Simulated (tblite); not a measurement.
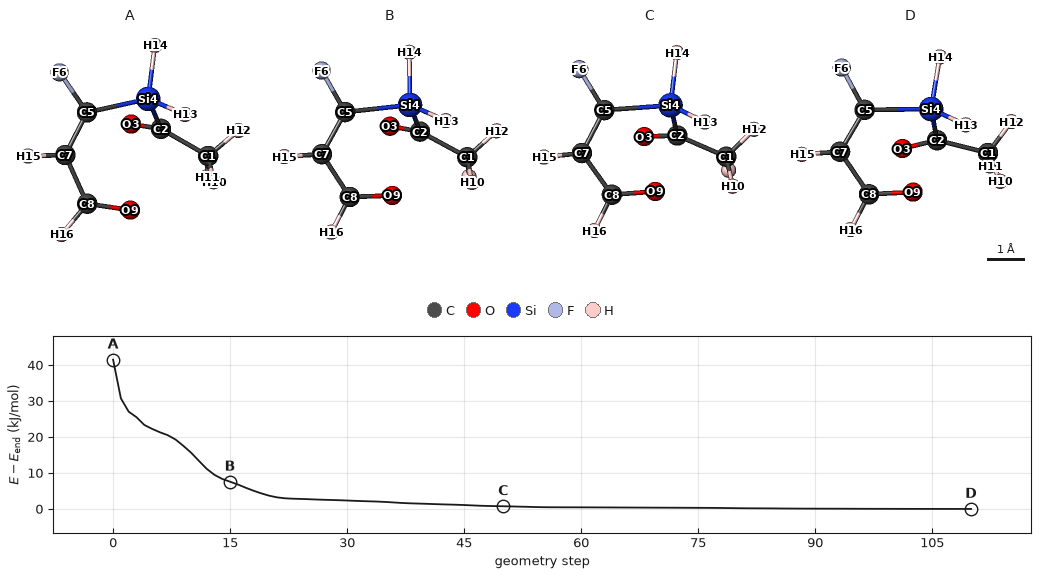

Frames of a relaxation of C5H7FO2Si, marked on the history of the run. Style: ball-and-stick. Shown at a tilt.

Method: GFN2-xTB geometry optimisation, gas phase (tblite 0.8.0). 

Question: What happens along the run?

Answer: The largest move after the best rigid fit is that of O3, 0.78 Å. By element the largest moves are O 0.78 Å, H 0.36 Å, C 0.36 Å, Si 0.35 Å, F 0.18 Å. Some distances before and after: Si4–O9 3.127 → 2.360 Å, Si4–C5 1.841 → 1.897 Å, C7–C8 1.487 → 1.431 Å, C2–Si4 1.894 → 1.940 Å. Bond angles that change, for instance: C5–C7–C8 126.2° → 114.2°, Si4–C5–C7 130.0° → 121.4°, C5–Si4–H13 109.1° → 116.8°. Among other motions, groups turn about C2–Si4 by about 25°. Over 110 geometry steps the energy falls by 41.5 kJ/mol. From step 0 to 15: O9 moves most (0.42 Å), energy −33.9 kJ/mol. From step 15 to 50: O3 moves most (0.36 Å), energy −6.82 kJ/mol. From step 50 to 110: O3 moves most (0.36 Å), energy −0.75 kJ/mol.

```tsv
step	E − E(0), kJ/mol
0	0.00
1	-10.78
2	-14.47
3	-16.01
4	-18.16
5	-19.25
6	-20.20
7	-21.00
8	-22.21
9	-23.96
10	-25.88
15	-33.95
21	-38.29
26	-38.90
31	-39.26
36	-39.72
42	-40.23
47	-40.62
52	-40.87
57	-41.06
63	-41.10
68	-41.14
73	-41.19
78	-41.25
84	-41.36
89	-41.43
94	-41.46
99	-41.49
105	-41.51
110	-41.52
```

Run time: the GFN2-xTB geometry optimisation behind this (16 atoms in its input) took 1.4 s of wall time on one thread of Arm Neoverse N1, with a peak memory of 0.18 GiB. The host was shared, so the time is rough.
